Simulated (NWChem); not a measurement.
Single-point calculation, with input and output: NSF3

- system: NSF3
- method: r2SCAN/def2-SVPD, RKS (NWChem 7.3.0)

A bond length was changed on purpose from its optimised value. The run did not end well.

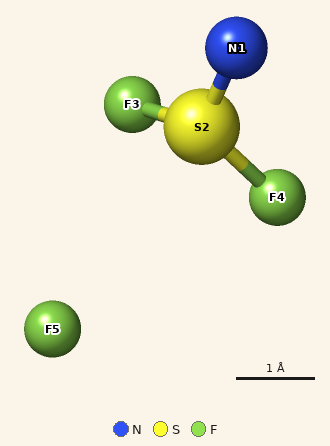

*The structure (ball-and-stick view, seen at an oblique angle; atoms are numbered from 1 in the order of the input). Sticks are drawn by distance; a stretched bond gets none, so the picture shows separate pieces.*

Bond lengths as drawn: F–S 1.55 Å and N–S 1.41 Å.

## Input file
```python
from ase import Atoms
from ase.calculators.nwchem import NWChem

molecule = Atoms(['N', 'S', 'F', 'F', 'F'], positions=[
    [-0.985088, -1.518749, 2.476545],
    [-0.682798, -1.515159, 1.100655],
    [0.387912, -2.453899, 0.476185],
    [-1.744078, -1.832209, 0.009425],
    [0.482210, 1.261610, -0.522150],
])

calc = NWChem(
    label='run',
    theory='dft',
    memory='2200 mb',
    basis='def2-SVPD',
    basispar='spherical bse',
    dft={'xc': 'r2scan', 'mult': '1', 'grid': 'fine', 'convergence': 'energy 1e-08', 'iterations': '100', 'mulliken': None},
    task='energy',
)
molecule.calc = calc

e = molecule.get_potential_energy()
print(f"E = {e:.6f} eV")
print("dipole (e A):", molecule.get_dipole_moment().round(4))
```

## File run.nwi
```
title "run"

permanent_dir run

scratch_dir run

start run

geometry units angstrom nocenter noautosym noautoz
  N  -9.8508799999999996e-01 -1.5187489999999999e+00 2.4765450000000002e+00
  S  -6.8279800000000002e-01 -1.5151589999999999e+00 1.1006549999999999e+00
  F  3.8791199999999998e-01 -2.4538989999999998e+00 4.7618500000000002e-01
  F  -1.7440780000000000e+00 -1.8322090000000000e+00 9.4249999999999994e-03
  F  4.8221000000000003e-01 1.2616099999999999e+00 -5.2215000000000000e-01
end

memory 2200 mb

basis spherical bse noprint
   * library def2-SVPD
end

dft
  xc r2scan
  mult 1
  grid fine
  convergence energy 1e-08
  iterations 100
  mulliken
end

task dft energy
```

Hardware: 1 thread of Intel Xeon (Granite Rapids), 12 GiB of memory available, shared host.

Launch command:
```bash
export ASE_NWCHEM_COMMAND="nwchem PREFIX.nwi > PREFIX.nwo"
python run.py
```

## Output
```
0:dft energy failed:Received an Error in Communication
--------------------------------------------------------------------------
MPI_ABORT was invoked on rank 0 in communicator MPI COMM 3 DUP FROM 0
  Proc: [[62461,0],0]
  Errorcode: -1

NOTE: invoking MPI_ABORT causes Open MPI to kill all MPI processes.
You may or may not see output from other processes, depending on
exactly when Open MPI kills them.
--------------------------------------------------------------------------
ase.calculators.calculator.CalculationFailed: Calculator "nwchem" failed with command "nwchem run.nwi > run.nwo" failed in . with error code 255
```

## Outcome

| quantity | value |
| --- | --- |
| outcome | not converged |
| basis functions | 116 |
| wall time | 2.4 min |
| peak memory | 0.12 GiB |

The run did not converge. Its last values are not results. Notes on the run: dft energy failed.
